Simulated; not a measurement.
## Run report: Hf5W, single-point calculation

Hf5W (P1, 12 atoms in the cell), computed with DFT, PBE, plane waves, PAW, no spin polarisation.

The structure was built on a prototype by a generator; it need not be a known phase. Figures and captions count atoms from 1; the log counts them from 0 in places.

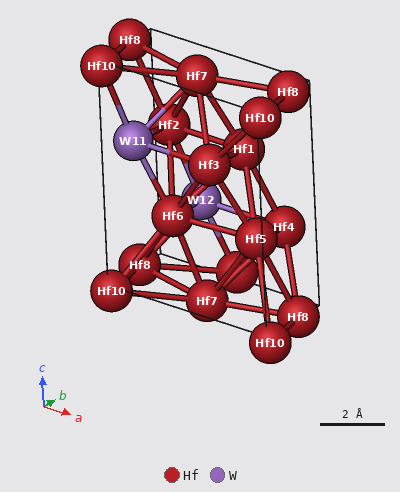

**Figure 1.** The structure as given in the input (ball-and-stick view of the cell of the calculation, seen slightly off an axis; atoms are numbered from 1 in the order of the input). An atom can appear more than once, as a periodic image.

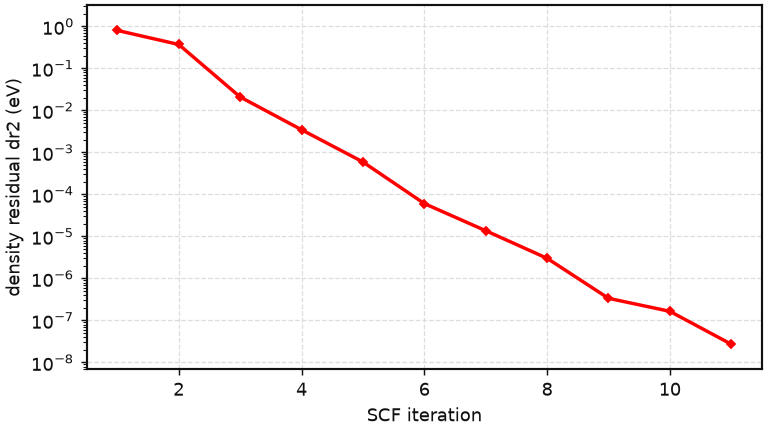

**Figure 2.** Convergence of the self-consistent field: density residual dr2 against the SCF iteration. The residual falls at every step.

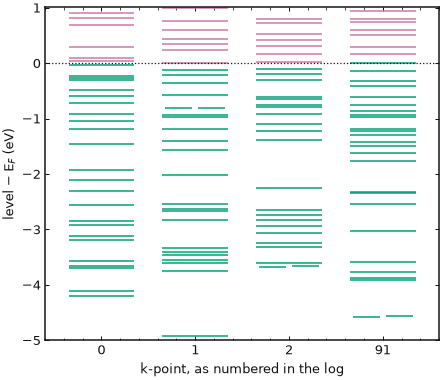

**Figure 3.** Kohn–Sham levels near the Fermi level (dotted) at the few k-points that the log prints; levels within 0.02 eV of each other stand side by side. The system is metallic on the full mesh.

The input and output of the run follow.

### Input
```yaml
crystal:
  lattice:
    - [-3.618736, -3.351511, 3.361418]
    - [-3.725603, 3.418396, -3.405602]
    - [1.852259, -5.146448, -5.117414]
  atoms:
    - { symbol: Hf, position: [0.682521628, 0.6479272346, 0.6699555885] }
    - { symbol: Hf, position: [0.1931658624, 0.7049353003, 0.6597192207] }
    - { symbol: Hf, position: [0.6343550337, 0.1413914533, 0.660510657] }
    - { symbol: Hf, position: [0.8521198398, 0.8417646948, 0.3369461459] }
    - { symbol: Hf, position: [0.8438473617, 0.3417633768, 0.3523655586] }
    - { symbol: Hf, position: [0.3274568396, 0.3089578647, 0.3399355144] }
    - { symbol: Hf, position: [0.4774649592, 0.4409944981, 0.9789430229] }
    - { symbol: Hf, position: [0.0178647583, 0.5515591567, 0.0173374404] }
    - { symbol: Hf, position: [0.4977471593, 0.9580079176, 0.038130172] }
    - { symbol: Hf, position: [0.0068797552, 0.0431911801, 0.9696533277] }
    - { symbol: W, position: [0.1374685427, 0.1924851535, 0.6457889095] }
    - { symbol: W, position: [0.3360824574, 0.8226873838, 0.3420009514] }
basis:
  ecutwfc: 420
kpoints:
  mp_grid: { grid: [6, 6, 5] }
hamiltonian:
  xc: pbe
scf:
  occupations: { method: gaussian, width: 0.1 }
  n_extra_bands: 8
  mixing: { algorithm: msr1, beta: 0.2 }
output:
  forces: true
  eigenvalues: true
  stress: true
```

Launch command:
```bash
dft run input.yaml --threads 4 --pin off --max-ram 9216MiB --backend cpu --events-out ev --progress --plain --runs-dir out
```

### The program's output
```
scf.n_extra_bands = 8 over 144 filled bands (N_el = 288.0): the run solves 152 bands
Engine: dft, x86_64-unknown-linux-gnu
Pseudopotentials: kind: paw
Pseudopotential: Hf, paw, valence charge 26, recommended cutoff 420 eV (normal), Hf.paw
Pseudopotential: W, paw, valence charge 14, recommended cutoff 420 eV (normal), W.paw
Functional definition: PBE
  parameter kappa = 0.804
  parameter beta = 0.06672455060314922
  exchange = pbe_x(kappa = kappa, mu = beta*pi^2/3)
  correlation = pbe_c(beta = beta)
Crystal: 12 atoms, lattice volume = 254.935 Å³
Basis set: ecut = 420 eV, 4975 PW (Γ), exchange–correlation on 80×90×108 points (8 copies of the dense FFT grid, shifted against one another)
Bands: 152, of which v1, the nominal top of the filled ones, is band 144 counted from 1 (143 counted from 0)
Symmetry: 1 space group operations
Space group: P1 (ITA 1), of the structure as read, at distance tolerance 6.3e-5 Å
k-points: 92 of 180 (time reversal used)
Non-local potential: Hf, projectors of the file, l = 0: 3, l = 1: 2, l = 2: 2, l = 3: 3
Non-local potential: W, projectors of the file, l = 0: 3, l = 1: 2, l = 2: 2, l = 3: 1
PAW form: soft (Blöchl's): semilocal exchange-correlation on the pseudo side does not see the compensation charge
PAW one-centre angular grid: Hf, 590 points (default); XC on 64 Gauss nodes
PAW one-centre angular grid: W, 590 points (default); XC on 64 Gauss nodes
Initial density: superposition of atomic densities (neutral atoms: chi_scale 0, normalization atom), corrected by the library's trained network
Initial wavefunctions: pseudopotential atomic-orbital guess
Functional: x = pbe(κ = 0.804, μ = 0.2195149727645171), c = pbe(β = 0.06672455060314922)
SCF iter   1: F=—  HF=-177981.953042 eV  |F-HF|=—  |Δ(HF+E_count)|=         —  Δρ=9.74e-3  dr2=8.01e-1  ethr=1.77e-3  ⟨swp⟩=4.1  Hψ=41053  notcnv=0
preconditioner: auto → Kerker (q_TF=auto, 2.784 Å⁻¹)  [metal: Δε(μ)=0.001 eV  Ē_g=15.646 eV  σ=0.100 eV  W_gap=0.00  n_scr=98 (ndim 8)  ℏωp=37.8 eV  f_vac=0.000  D(μ)=12.02/eV (n_scr^D=110)]
SCF iter   2: F=—  HF=-177981.911212 eV  |F-HF|=—  |Δ(HF+E_count)|=   4.18e-2  Δρ=6.88e-3  dr2=3.71e-1  ethr=2.78e-4  ⟨swp⟩=1.0  Hψ=17664  notcnv=0
SCF iter   3: F=—  HF=-177981.872563 eV  |F-HF|=—  |Δ(HF+E_count)|=   3.86e-2  Δρ=2.34e-3  dr2=2.09e-2  ethr=1.29e-4  ⟨swp⟩=2.0  Hψ=16057  notcnv=0
SCF iter   4: F=—  HF=-177981.869551 eV  |F-HF|=—  |Δ(HF+E_count)|=   3.01e-3  Δρ=8.16e-4  dr2=3.47e-3  ethr=7.26e-6  ⟨swp⟩=2.0  Hψ=27133  notcnv=0
SCF iter   5: F=—  HF=-177981.868891 eV  |F-HF|=—  |Δ(HF+E_count)|=   6.59e-4  Δρ=3.59e-4  dr2=5.93e-4  ethr=1.20e-6  ⟨swp⟩=2.0  Hψ=22782  notcnv=0
SCF iter   6: F=—  HF=-177981.868748 eV  |F-HF|=—  |Δ(HF+E_count)|=   1.43e-4  Δρ=1.27e-4  dr2=6.06e-5  ethr=2.06e-7  ⟨swp⟩=2.0  Hψ=22816  notcnv=0
SCF iter   7: F=—  HF=-177981.868291 eV  |F-HF|=—  |Δ(HF+E_count)|=   4.58e-4  Δρ=5.43e-5  dr2=1.37e-5  ethr=2.10e-8  ⟨swp⟩=2.0  Hψ=27105  notcnv=0  defer=54
SCF iter   8: F=—  HF=-177981.868291 eV  |F-HF|=—  |Δ(HF+E_count)|=   1.16e-7  Δρ=3.01e-5  dr2=3.02e-6  ethr=4.77e-9  ⟨swp⟩=2.0  Hψ=27040  notcnv=0  defer=54
SCF iter   9: F=—  HF=-177981.868289 eV  |F-HF|=—  |Δ(HF+E_count)|=   1.77e-6  Δρ=1.04e-5  dr2=3.37e-7  ethr=1.05e-9  ⟨swp⟩=2.0  Hψ=27029  notcnv=0  defer=54
SCF iter  10: F=—  HF=-177981.868289 eV  |F-HF|=—  |Δ(HF+E_count)|=   2.10e-8  Δρ=5.04e-6  dr2=1.65e-7  ethr=3.47e-11  ⟨swp⟩=8.3  Hψ=69651  notcnv=0
SCF iter  11: F=-177981.868289 eV  HF=-177981.868289 eV  |F-HF|=1.76e-8  |Δ(HF+E_count)|=   1.86e-8  Δρ=2.59e-6  dr2=2.72e-8  ethr=3.47e-11  ⟨swp⟩=5.0  Hψ=53181  notcnv=0
SCF 1 converged in 11 iterations: F = -177981.868289 eV  dr2 = 2.72e-8
  greatest PAW one-centre occupation: 1.000 electrons in one spin orbital (limit 2), on the W atom at site 10 (counted from 0), in its partial waves of l = 0
SCF converged after 11 iterations
Free energy (F): -177981.868289 eV
Harris-Foulkes:  -177981.868289 eV  (|F-HF|=1.76e-8)
Internal energy: -177981.803517 eV  (E = F + TS)
E sigma→0 (E₀):  -177981.835903 eV
Entropy (-TS):   -0.064772 eV (-5.398 meV/atom)
Fermi energy:    19.898502 eV
--- Per-component energies (eV) ---
  E_band       = 237.563559
  E_kinetic    = 5144.236521
  E_local      = -52643.778271  (includes V_loc(G=0)·N_el)
  E_nonlocal   = -12437.071366
  E_hartree    = 24674.465905
  E_xc         = -3534.693364
  E_vxc        = -3139.415945  (∫ρ·V_xc dr)
  E_paw        = -86405.550338  (= ΣΔE_a)
  E_vpaw       = 13964.661980  (= ΣTr[D̂ρ^β])
  E_aug_tail   = -0.000131  (compensation charges beyond the density's cutoff)
  E_ewald      = -52779.412474
  E_smearing   = -0.064772  (= −TS)
  E_closure    = 0.000000  (closes the sum)
  Σ components = -177981.868289   (vs F -177981.868289, Δ=0.00e0)
--- Forces (eV/Å), atoms counted from 1 ---
  atom   1  Hf    -0.02541307    -0.00273067     0.03751932
  atom   2  Hf    -0.00458302     0.02887640     0.02369598
  atom   3  Hf     0.00662851     0.00588148     0.04266116
  atom   4  Hf    -0.00641759    -0.00799247    -0.02247560
  atom   5  Hf    -0.00718260    -0.00263653    -0.04717702
  atom   6  Hf    -0.01661459    -0.01076693     0.00246469
  atom   7  Hf     0.01747288    -0.01423668    -0.00680881
  atom   8  Hf     0.00501324    -0.00074018    -0.00164367
  atom   9  Hf    -0.00938246     0.00407568    -0.01472682
  atom  10  Hf     0.01182250     0.01013073     0.00670790
  atom  11  W      0.01309859     0.01272906    -0.02946113
  atom  12  W      0.01557023    -0.02260663     0.00924718
  max |Σ_I F_I| component: 1.67e-5 eV/Å
--- Stress (GPa, compression-positive) ---
        0.095700       0.051136      -0.134186
        0.051136       0.028560       0.060970
       -0.134186       0.060970       0.103311
  P = ⅓ Tr σ = 0.0759 GPa (0.759 kbar)
--- Band table (eV; the first three rows and the last of 92) ---
  k-point 0: bands = ["-53.3318", "-53.0124", "-41.7016", "-41.6655", "-41.6596", "-41.6466", "-41.6098", "-41.6025", "-41.5696", "-41.5472", "-41.5007", "-41.4879", "-17.6602", "-17.5696", "-17.5635", "-17.3162", "-17.2958", "-17.2901", "-10.8106", "-10.7586", "-10.7185", "-10.7091", "-10.6839", "-10.6717", "-10.6399", "-10.5120", "-10.4765", "-10.3903", "-10.3405", "-10.3121", "-10.3112", "-10.2820", "-10.2326", "-10.2152", "-10.2040", "-10.1635", "-10.1264", "-10.1167", "-10.0872", "-10.0791", "-10.0677", "-10.0384", "-10.0261", "-9.9929", "-9.9702", "-9.9630", "-9.9343", "-9.8928", "8.3195", "8.3203", "8.3235", "8.3275", "8.3307", "8.3340", "8.3357", "8.3417", "8.3442", "8.3468", "8.3507", "8.3533", "8.3554", "8.3564", "8.3574", "8.3604", "8.3618", "8.3630", "8.3647", "8.3671", "8.3693", "8.3718", "8.3742", "8.3763", "8.3777", "8.3830", "8.3882", "8.3911", "8.3972", "8.4013", "8.4074", "8.4086", "8.4121", "8.4137", "8.4160", "8.4178", "8.4194", "8.4222", "8.4243", "8.4267", "8.4389", "8.4419", "8.4421", "8.4442", "8.4478", "8.4514", "8.4540", "8.4566", "8.4590", "8.4645", "8.4664", "8.4730", "8.4772", "8.4800", "8.4928", "8.4938", "8.4964", "8.4984", "8.5159", "8.5201", "8.5213", "8.5257", "8.5297", "8.5306", "8.5314", "8.5368", "8.5436", "8.5450", "8.5524", "8.5536", "12.6045", "15.7034", "15.7851", "16.1986", "16.2474", "16.3200", "16.7058", "16.7829", "16.9825", "17.0544", "17.3309", "17.5970", "17.7852", "17.9764", "18.4453", "18.7124", "18.8615", "18.9835", "19.1723", "19.3030", "19.4200", "19.6008", "19.6340", "19.6733", "19.8741", "19.9391", "19.9898", "20.1880", "20.5803", "20.7174", "20.8087", "21.0268", "21.1656", "21.2711"]
  k-point 1: bands = ["-53.3318", "-53.0124", "-41.7006", "-41.6688", "-41.6574", "-41.6465", "-41.6097", "-41.6025", "-41.5695", "-41.5474", "-41.5006", "-41.4879", "-17.6602", "-17.5696", "-17.5636", "-17.3162", "-17.2958", "-17.2901", "-10.8096", "-10.7667", "-10.7315", "-10.7124", "-10.7023", "-10.6621", "-10.6177", "-10.5578", "-10.4113", "-10.3815", "-10.3408", "-10.3213", "-10.2848", "-10.2778", "-10.2425", "-10.2211", "-10.2037", "-10.1487", "-10.1273", "-10.1098", "-10.0930", "-10.0791", "-10.0666", "-10.0388", "-10.0190", "-10.0077", "-9.9919", "-9.9617", "-9.9426", "-9.8966", "8.3195", "8.3205", "8.3236", "8.3274", "8.3308", "8.3340", "8.3355", "8.3418", "8.3440", "8.3470", "8.3509", "8.3531", "8.3544", "8.3567", "8.3580", "8.3603", "8.3619", "8.3629", "8.3648", "8.3669", "8.3684", "8.3719", "8.3746", "8.3763", "8.3780", "8.3832", "8.3881", "8.3911", "8.3972", "8.4010", "8.4074", "8.4089", "8.4119", "8.4137", "8.4163", "8.4175", "8.4194", "8.4219", "8.4245", "8.4271", "8.4386", "8.4416", "8.4424", "8.4441", "8.4480", "8.4517", "8.4540", "8.4569", "8.4588", "8.4650", "8.4662", "8.4729", "8.4773", "8.4797", "8.4928", "8.4937", "8.4970", "8.4985", "8.5155", "8.5199", "8.5216", "8.5255", "8.5298", "8.5306", "8.5316", "8.5367", "8.5436", "8.5450", "8.5524", "8.5536", "12.7818", "14.9796", "16.1454", "16.2845", "16.3449", "16.4325", "16.4905", "16.5581", "17.0710", "17.2349", "17.2692", "17.3524", "17.8791", "18.3382", "18.4952", "18.7077", "18.9250", "18.9606", "19.0872", "19.0959", "19.3181", "19.5435", "19.6851", "19.7680", "19.9082", "20.1308", "20.2452", "20.3331", "20.5041", "20.6652", "20.8934", "20.9294", "21.0547", "21.1257"]
  k-point 2: bands = ["-53.3318", "-53.0124", "-41.6988", "-41.6728", "-41.6555", "-41.6465", "-41.6096", "-41.6026", "-41.5694", "-41.5477", "-41.5003", "-41.4878", "-17.6602", "-17.5696", "-17.5636", "-17.3162", "-17.2958", "-17.2901", "-10.8143", "-10.7849", "-10.7324", "-10.7230", "-10.7010", "-10.6475", "-10.6138", "-10.5930", "-10.3817", "-10.3700", "-10.3247", "-10.3022", "-10.2716", "-10.2523", "-10.2392", "-10.2102", "-10.1951", "-10.1533", "-10.1211", "-10.1073", "-10.0988", "-10.0868", "-10.0699", "-10.0549", "-10.0367", "-10.0225", "-10.0009", "-9.9684", "-9.9490", "-9.9023", "8.3193", "8.3207", "8.3237", "8.3273", "8.3311", "8.3341", "8.3355", "8.3419", "8.3436", "8.3475", "8.3508", "8.3527", "8.3537", "8.3572", "8.3584", "8.3603", "8.3618", "8.3629", "8.3649", "8.3658", "8.3684", "8.3722", "8.3748", "8.3762", "8.3784", "8.3834", "8.3880", "8.3909", "8.3972", "8.4006", "8.4073", "8.4094", "8.4114", "8.4136", "8.4168", "8.4171", "8.4194", "8.4217", "8.4249", "8.4276", "8.4381", "8.4414", "8.4423", "8.4440", "8.4482", "8.4520", "8.4539", "8.4573", "8.4584", "8.4655", "8.4662", "8.4726", "8.4775", "8.4792", "8.4926", "8.4939", "8.4977", "8.4989", "8.5148", "8.5197", "8.5217", "8.5252", "8.5298", "8.5308", "8.5320", "8.5366", "8.5435", "8.5449", "8.5523", "8.5535", "13.2855", "14.0931", "16.2279", "16.2466", "16.2914", "16.5883", "16.6471", "16.8369", "16.9542", "17.0762", "17.1530", "17.2408", "17.6509", "18.5066", "18.6753", "18.7952", "18.9767", "19.1125", "19.1495", "19.2446", "19.2911", "19.5899", "19.7070", "19.8025", "19.9171", "20.0636", "20.2122", "20.3092", "20.4248", "20.6255", "20.6876", "20.9209", "21.0998", "21.2164"]
  k-point 91: bands = ["-53.3318", "-53.0124", "-41.6903", "-41.6586", "-41.6545", "-41.6471", "-41.6201", "-41.6047", "-41.5736", "-41.5501", "-41.5024", "-41.4902", "-17.6557", "-17.5665", "-17.5620", "-17.3113", "-17.2920", "-17.2891", "-10.6490", "-10.6240", "-10.5604", "-10.5375", "-10.5091", "-10.4923", "-10.4598", "-10.4443", "-10.4177", "-10.3906", "-10.3716", "-10.3620", "-10.3365", "-10.3112", "-10.2865", "-10.2614", "-10.2260", "-10.2207", "-10.1993", "-10.1917", "-10.1686", "-10.1635", "-10.1427", "-10.1339", "-10.1233", "-10.1035", "-10.0866", "-10.0719", "-10.0409", "-10.0025", "8.3204", "8.3222", "8.3249", "8.3288", "8.3316", "8.3354", "8.3373", "8.3420", "8.3426", "8.3499", "8.3515", "8.3524", "8.3562", "8.3580", "8.3605", "8.3621", "8.3638", "8.3655", "8.3680", "8.3692", "8.3715", "8.3744", "8.3782", "8.3789", "8.3805", "8.3812", "8.3888", "8.3921", "8.3941", "8.4000", "8.4043", "8.4068", "8.4104", "8.4116", "8.4131", "8.4153", "8.4168", "8.4179", "8.4195", "8.4271", "8.4359", "8.4392", "8.4408", "8.4415", "8.4427", "8.4479", "8.4518", "8.4536", "8.4563", "8.4639", "8.4673", "8.4698", "8.4749", "8.4781", "8.4902", "8.4928", "8.4961", "8.4979", "8.5136", "8.5147", "8.5200", "8.5220", "8.5272", "8.5283", "8.5309", "8.5344", "8.5417", "8.5426", "8.5504", "8.5536", "15.3149", "15.3331", "15.9866", "16.0138", "16.1362", "16.3109", "16.8652", "17.3643", "17.5477", "17.5799", "18.1348", "18.2756", "18.3957", "18.4834", "18.6033", "18.6696", "18.7138", "18.9213", "18.9722", "19.0433", "19.1426", "19.2817", "19.4926", "19.5693", "19.7643", "19.8967", "20.0648", "20.1919", "20.4109", "20.4959", "20.6475", "20.6952", "20.8390", "20.9560"]
```

### Summary

| quantity | value |
| --- | --- |
| outcome | converged |
| space group (tolerance 0.01 Å) | P1 (1) |
| electrons treated | 288 |
| free energy | −177981.8683 eV |
| Fermi energy | 19.899 eV |
| gap on the k-point mesh | none (metallic) |
| pressure | 0.08 GPa |
| largest force (length of the vector) | 0.048 eV/Å |
| hardware | 4 threads of Intel Xeon (Granite Rapids), 32 GiB of memory available, shared host |
| wall time | 66 s (CPU time 4.4 min) |
| peak memory | 2.9 GiB |

### Remarks

Settings chosen away from the usual ones: scf.n_extra_bands set to 8; scf.mixing.algorithm set to msr1; scf.mixing.beta set to 0.2. Spin–orbit coupling is left out, which matters for Hf and W.
